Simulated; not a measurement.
**CH4AlNS: density, localisation and related maps**

Input

```
crystal:
  periodic: [false, false, false]
  atoms:
    - {symbol: C, position_ang: [-1.408409, -0.629147, -0.612285]}
    - {symbol: N, position_ang: [0.753930, 0.348129, 0.529660]}
    - {symbol: Al, position_ang: [0.014824, -1.418283, 0.360155]}
    - {symbol: S, position_ang: [-0.556440, 0.677777, -0.416653]}
    - {symbol: H, position_ang: [0.006386, 1.400317, -1.463334]}
    - {symbol: H, position_ang: [-1.102209, 1.802476, 0.166721]}
    - {symbol: H, position_ang: [1.622135, 0.857659, 0.393851]}
    - {symbol: H, position_ang: [0.606931, -2.755180, 0.941540]}
basis:
  gaussian: {orbitals: def2-TZVPP}
hamiltonian: {xc: pbe0, dispersion: d4}
output: {orbitals: {seedname: orbitals}}
```

Run with:

```sh
dft run in.yaml --threads 2 --pin off --events-out ev --progress --plain --max-ram 4352MiB
```

Geometry: PBE0-D4/def2-TZVP.

Method: RKS PBE0-D4/def2-TZVPP.

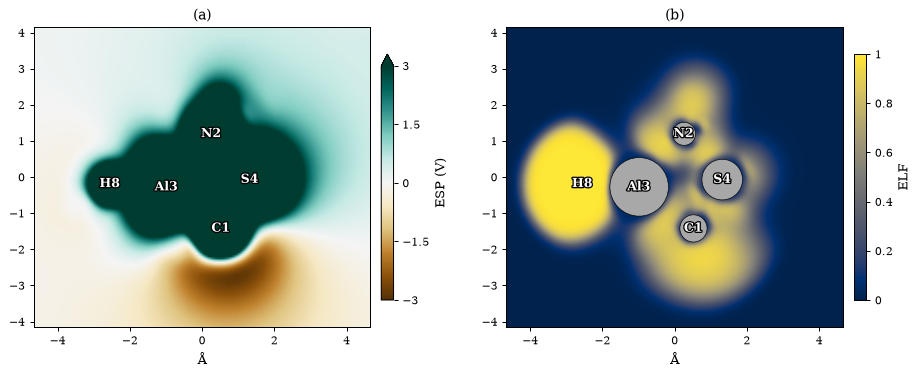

Figure 1. (a) electrostatic potential; (b) ELF on the plane of atoms N2, S4 and Al3. Grey discs cover the atomic cores in the ELF map.

Interpret the plot.

Atoms in the plane: C, N, Al, S and H.
C–S (1.57 Å): the ELF peaks at about 0.80 between the atoms, as expected for a covalent bond.
S–N (1.65 Å): the ELF peaks at about 0.85 between the atoms (localised, covalent bonding).
C–Al (1.90 Å): the ELF peaks at about 0.85 in the valence shell of C, 0.8 Å from its nucleus, and is about 0.65 at the midpoint.
Al–N (1.92 Å): the ELF peaks at about 0.90 in the valence shell of N, 0.6 Å from its nucleus, and is about 0.60 at the midpoint.
Al–S (2.31 Å): the ELF peaks at about 0.55 in the valence shell of S, 0.8 Å from its nucleus, and is about 0.35 at the midpoint.
The ELF also peaks beside C1, away from the bonds: lone-pair regions.
In this plane, outside the dense part of the molecule, the potential is most negative (−2.9 V) near C1.

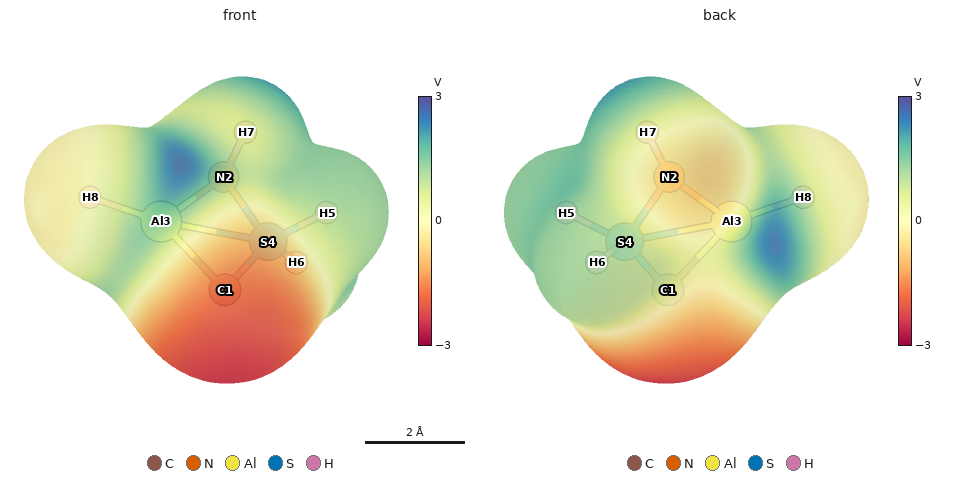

Figure 2. The electrostatic potential painted on the density surface at 0.002 e/bohr³, seen from the front and from behind; the colour scale runs from red (negative) to blue (positive).

Describe the electrostatic potential map.

The most negative region (about −2.4 V, or −55 kcal/mol for a unit charge) lies over C1, the most positive (about +2.5 V, or +58 kcal/mol for a unit charge) over Al3.

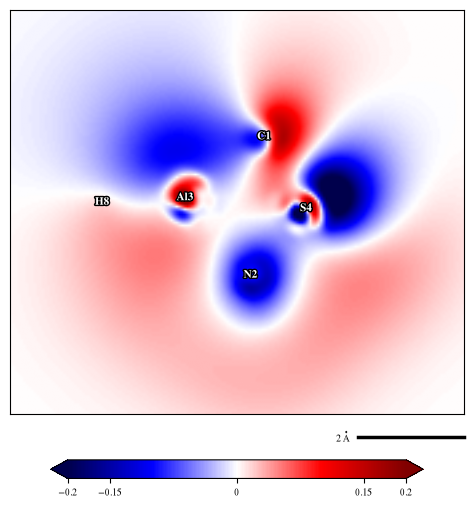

Figure 3. The LUMO on the plane of atoms Al3, C1 and S4 (values in Å⁻³ᐟ²; the overall sign is arbitrary).

Describe this orbital and give its energy.

It lies mainly on Al3 (about 55 %), S4 (about 10 %) and H5 (about 10 %). Its energy is −0.69 eV.

Run time: the PBE0-D4/def2-TZVPP run behind this (8 atoms in its input) took 2.3 s (wall time) on 2 threads of Intel Xeon 6975P-C. The host was shared, so the time is rough. The program was a development build.
